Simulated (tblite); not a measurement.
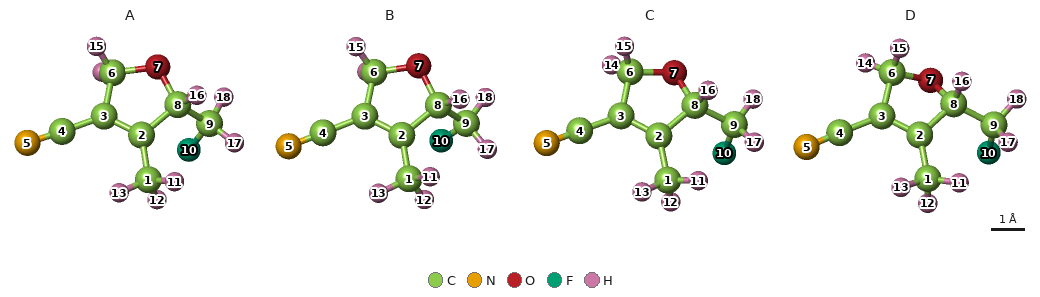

4 geometries from one relaxation of C7H8FNO, in shuffled order. A ball-and-stick model, seen at a tilt.

Level of theory: GFN2-xTB geometry optimisation, gas phase (tblite). 

### Put them in the order of the run, from the start to the converged end.

D, C, A, B. They are steps 0, 17, 40, 98, at +0.721 eV, +0.132 eV, +0.034 eV relative to the last. The atom that moves furthest after the best rigid fit is O7 (1.07 Å). Largest moves by element: O 1.07 Å, F 0.96 Å, H 0.87 Å, N 0.42 Å, C 0.40 Å. Among the contacts that change: C3–C4 1.450 → 1.402 Å, C8–C9 1.496 → 1.541 Å, O7–C8 1.379 → 1.416 Å, C1–H12 1.125 → 1.091 Å. Among the angles between lasting bonds that change: C6–O7–C8 100.6° → 109.8°, C2–C3–C6 104.2° → 109.8°, H14–C6–H15 114.0° → 108.8°. Among other motions, torsion angles change about O7–C8 by about 65°, C6–O7 by about 60°, C2–C8 by about 40°. The energy falls by 0.721 eV in 98 geometry steps.

The GFN2-xTB geometry optimisation behind this (18 atoms in its input) took 0.54 s of wall time on one thread of Intel Xeon 6975P-C, with a peak memory of 0.18 GiB. The host was shared, so the time is rough.
